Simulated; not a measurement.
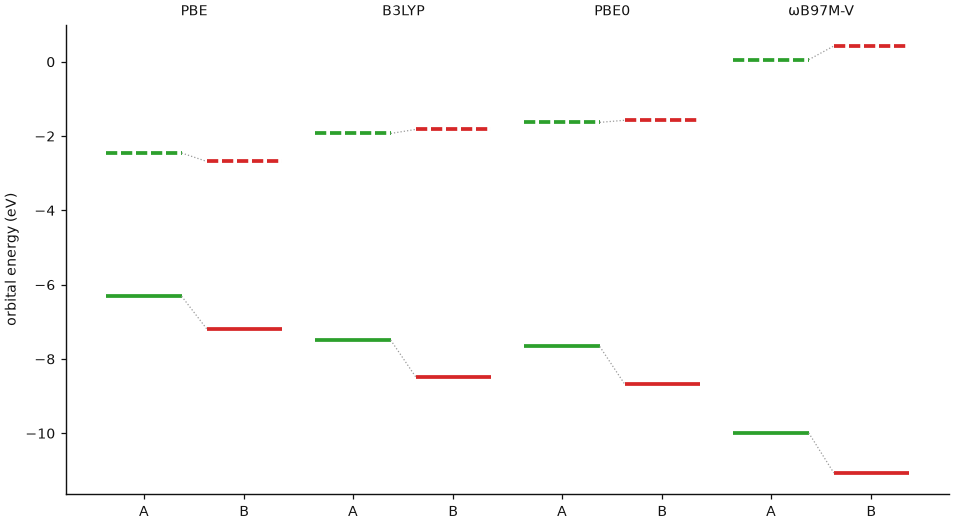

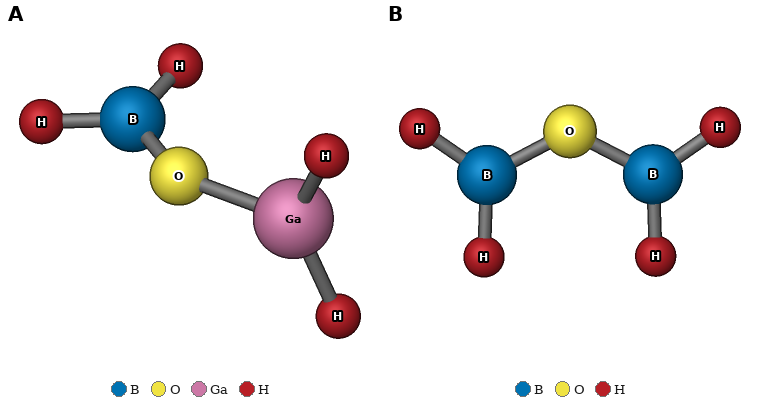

One change: A, GaBH₄O (SMILES B[O][GaH2]), becomes B, B₂H₄O (SMILES BOB). GaH₂ on O is replaced by BH₂. HOMO (solid) and LUMO (dashed) computed in def2-TZVPP at PBE0-D4/def2-TZVP geometries, both minima by their frequencies, gas phase. Empty levels above zero depend strongly on the basis.

Question: What does the change do to HOMO and LUMO?

Answer: PBE: the HOMO falls by 0.88 eV, the LUMO falls by 0.23 eV, and the separation goes from 3.86 to 4.51 eV. B3LYP: the HOMO falls by 0.99 eV, the LUMO rises by 0.11 eV, and the separation goes from 5.56 to 6.66 eV. PBE0: the HOMO falls by 1.02 eV, the LUMO rises by 0.06 eV, and the separation goes from 6.03 to 7.11 eV. ωB97M-V: the HOMO falls by 1.08 eV, the LUMO rises by 0.37 eV, and the separation goes from 10.05 to 11.49 eV.

Question: Do the functionals agree on the effect?

Answer: Not on every direction; the HOMO shift lies between −1.08 and −0.88 eV and the LUMO shift between −0.23 and 0.37 eV, while the separations themselves differ by up to 7.0 eV between functionals.
